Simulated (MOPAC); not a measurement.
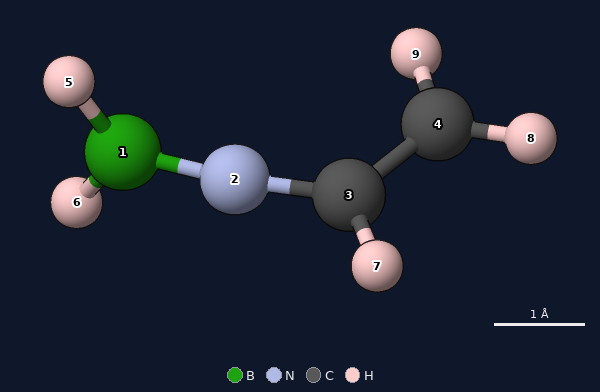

Figure 1. The structure as given in the input (ball-and-stick view, seen at a tilt; atoms are numbered from 1 in the order of the input). Bond lengths as drawn: B–H 1.19 Å, B–N 1.33 Å, C–C 1.41 Å, C–H 1.07 to 1.11 Å and C–N 1.30 Å.

Single-point calculation, with input and output: C$_{2}$H$_{5}$BN (charge +1)

System: C$_{2}$H$_{5}$BN, charge +1.
Method: PM6-D3, closed shell, dispersion D3 (MOPAC 23.2.5).

The geometry was optimised with PM6-D3.

The input (input.mop)
```
DISP CHARGE=1 1SCF PM6-D3 THREADS=1 AUX(PRECISION=6)
energy of C2H5BN

B     -0.810562 +1     1.674415 +1    -0.110381 +1
N     -0.560858 +1     0.366583 +1    -0.136099 +1
C     -0.155106 +1    -0.871097 +1    -0.114624 +1
C      1.167677 +1    -1.233626 +1     0.209058 +1
H     -1.214833 +1     2.171477 +1     0.896197 +1
H     -0.685494 +1     2.312265 +1    -1.110970 +1
H     -0.878148 +1    -1.670714 +1    -0.360615 +1
H      1.481117 +1    -2.261134 +1     0.221402 +1
H      1.920481 +1    -0.505830 +1     0.457104 +1
```

Launched with:
```bash
mopac input.mop
```

Log
```
MOPAC v23.2.5
PM6-D3 CALCULATION RESULTS

 *  PM6-D3     - CORRECT DISPERSION USING D3 METHOD
 *
 *
 *
 *                 CHARGE ON SYSTEM = +1
 *
 *
 *
 *  1SCF       - DO 1 SCF AND THEN STOP
 *  THREADS=1  - MULTI-THREADING NOT USED
 *  AUX        - OUTPUT AUXILIARY INFORMATION
 *  DISP       - PRINT DISPERSION AND HYDROGEN BOND ENERGIES
DISP CHARGE=1 1SCF PM6-D3 THREADS=1 AUX(PRECISION=6)
 energy of C2H5BN

   ATOM   CHEMICAL          X               Y               Z
  NUMBER   SYMBOL      (ANGSTROMS)     (ANGSTROMS)     (ANGSTROMS)

     1       B         -0.81056200  *   1.67441500  *  -0.11038100  *
     2       N         -0.56085800  *   0.36658300  *  -0.13609900  *
     3       C         -0.15510600  *  -0.87109700  *  -0.11462400  *
     4       C          1.16767700  *  -1.23362600  *   0.20905800  *
     5       H         -1.21483300  *   2.17147700  *   0.89619700  *
     6       H         -0.68549400  *   2.31226500  *  -1.11097000  *
     7       H         -0.87814800  *  -1.67071400  *  -0.36061500  *
     8       H          1.48111700  *  -2.26113400  *   0.22140200  *
     9       H          1.92048100  *  -0.50583000  *   0.45710400  *

          CARTESIAN COORDINATES

    NO.       ATOM           X           Y           Z

     1         B         -0.8106      1.6744     -0.1104
     2         N         -0.5609      0.3666     -0.1361
     3         C         -0.1551     -0.8711     -0.1146
     4         C          1.1677     -1.2336      0.2091
     5         H         -1.2148      2.1715      0.8962
     6         H         -0.6855      2.3123     -1.1110
     7         H         -0.8781     -1.6707     -0.3606
     8         H          1.4811     -2.2611      0.2214
     9         H          1.9205     -0.5058      0.4571

           Empirical Formula: C2 H5 N B  =     9 atoms

      MOLECULAR POINT GROUP   :   Cs

      RHF CALCULATION, NO. OF DOUBLY OCCUPIED LEVELS = 10

 -------------------------------------------------------------------------------
 DISP CHARGE=1 1SCF PM6-D3 THREADS=1 AUX(PRECISION=6)
 energy of C2H5BN

     1SCF WAS SPECIFIED, SO BFGS WAS NOT USED
     SCF FIELD WAS ACHIEVED

                              PM6-D3 CALCULATION

          FINAL HEAT OF FORMATION =        241.99839 KCAL/MOL =    1012.52128 KJ/MOL

          TOTAL ENERGY            =     -12394.93167 KCAL/MOL = ELECTRONIC ENERGY + CORE-CORE REPULSION
          ENERGY OF ATOMS         =      12637.83738 KCAL/MOL
                              SUM =        242.90571 KCAL/MOL
          DISPERSION ENERGY       =         -0.90732 KCAL/MOL
                              SUM =        241.99839 KCAL/MOL = FINAL HEAT OF FORMATION

          TOTAL ENERGY            =       -537.49511 EV
          ELECTRONIC ENERGY       =      -1705.24187 EV
          CORE-CORE REPULSION     =       1167.74676 EV
          COSMO AREA              =        106.37 SQUARE ANGSTROMS
          COSMO VOLUME            =         87.84 CUBIC ANGSTROMS

          IONIZATION POTENTIAL    =         16.254433 EV
          HOMO LUMO ENERGIES (EV) =        -16.254 -8.297
          NO. OF FILLED LEVELS    =         10
          MOLECULAR WEIGHT        =         53.8782         POINT GROUP:  Cs

          MOLECULAR DIMENSIONS (Angstroms)

            Atom       Atom       Distance
            H     8    H     6     5.23311
            H     7    H     9     3.12030
            H     5    H     8     2.03821

          SCF CALCULATIONS        =          1

          WALL-CLOCK TIME         =      0.008 SECONDS
          COMPUTATION TIME        =      0.007 SECONDS

   ATOM   CHEMICAL          X               Y               Z
  NUMBER   SYMBOL      (ANGSTROMS)     (ANGSTROMS)     (ANGSTROMS)

     1       B         -0.81056200  *   1.67441500  *  -0.11038100  *
     2       N         -0.56085800  *   0.36658300  *  -0.13609900  *
     3       C         -0.15510600  *  -0.87109700  *  -0.11462400  *
     4       C          1.16767700  *  -1.23362600  *   0.20905800  *
     5       H         -1.21483300  *   2.17147700  *   0.89619700  *
     6       H         -0.68549400  *   2.31226500  *  -1.11097000  *
     7       H         -0.87814800  *  -1.67071400  *  -0.36061500  *
     8       H          1.48111700  *  -2.26113400  *   0.22140200  *
     9       H          1.92048100  *  -0.50583000  *   0.45710400  *

                             CARTESIAN COORDINATES

   1    B       -0.810562000     1.674415000    -0.110381000
   2    N       -0.560858000     0.366583000    -0.136099000
   3    C       -0.155106000    -0.871097000    -0.114624000
   4    C        1.167677000    -1.233626000     0.209058000
   5    H       -1.214833000     2.171477000     0.896197000
   6    H       -0.685494000     2.312265000    -1.110970000
   7    H       -0.878148000    -1.670714000    -0.360615000
   8    H        1.481117000    -2.261134000     0.221402000
   9    H        1.920481000    -0.505830000     0.457104000

           Empirical Formula: C2 H5 N B  =     9 atoms

      MOLECULAR POINT GROUP   :   Cs

                  EIGENVALUES
 -36.94895 -32.37520 -28.08426 -23.96525 -22.26047 -20.25624 -20.21882 -19.24104
 -16.52821 -16.25443  -8.29667  -4.89791  -4.19385  -3.83780  -2.06500  -1.28679
  -0.82497  -0.57972  -0.07415   0.39011   0.64585

              NET ATOMIC CHARGES AND DIPOLE CONTRIBUTIONS

  ATOM NO.   TYPE          CHARGE      No. of ELECS.   s-Pop       p-Pop
    1          B           0.015666        2.9843     1.08637     1.89796
    2          N          -0.033537        5.0335     1.49124     3.54230
    3          C          -0.148514        4.1485     1.10077     3.04775
    4          C           0.166512        3.8335     1.19746     2.63603
    5          H           0.200044        0.8000     0.79996
    6          H           0.199973        0.8000     0.80003
    7          H           0.233628        0.7664     0.76637
    8          H           0.189105        0.8109     0.81090
    9          H           0.177122        0.8229     0.82288
 DIPOLE           X         Y         Z       TOTAL
 POINT-CHG.     1.583    -0.172     0.408     1.644
 HYBRID         0.285    -0.531     0.037     0.604
 SUM            1.868    -0.703     0.445     2.045

          ATOMIC ORBITAL ELECTRON POPULATIONS

     Atom    s        px        py        pz
    1  B   1.08637   0.40377   0.64440   0.84979
    2  N   1.49124   1.53633   1.13646   0.86951
    3  C   1.10077   1.02172   0.94646   1.07957
    4  C   1.19746   0.98700   1.15159   0.49744
    5  H   0.79996
    6  H   0.80003
    7  H   0.76637
    8  H   0.81090
    9  H   0.82288

 *                    *
 * JOB ENDED NORMALLY *
 *                    *

 TOTAL JOB TIME:             0.01 SECONDS

 == MOPAC DONE ==
```

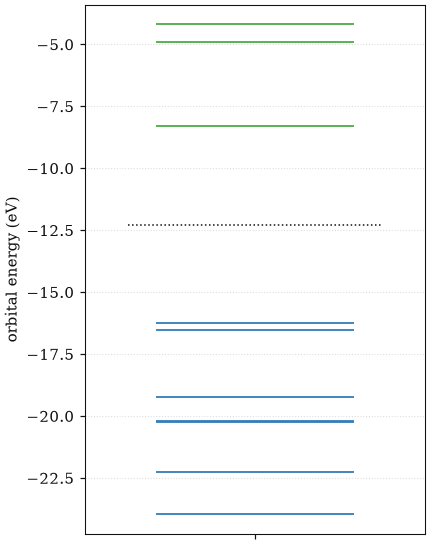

Figure 2. Orbital energies near the frontier; the dotted line parts filled from empty levels, and levels within 0.02 eV of each other stand side by side. Highest filled −16.25 eV, lowest empty −8.30 eV, 7.95 eV apart.

Key numbers

```tsv
quantity	value
outcome	converged
total energy	−19.752581 hartree
dispersion energy	−0.001446 hartree
heat of formation	242.00 kcal/mol
basis functions	21
HOMO	−16.25 eV
LUMO	−8.30 eV
hardware	1 thread of Intel Xeon (Granite Rapids), 16 GiB of memory available, shared host
peak memory	0.071 GiB
```

MOPAC's energies along a path are heats of formation.
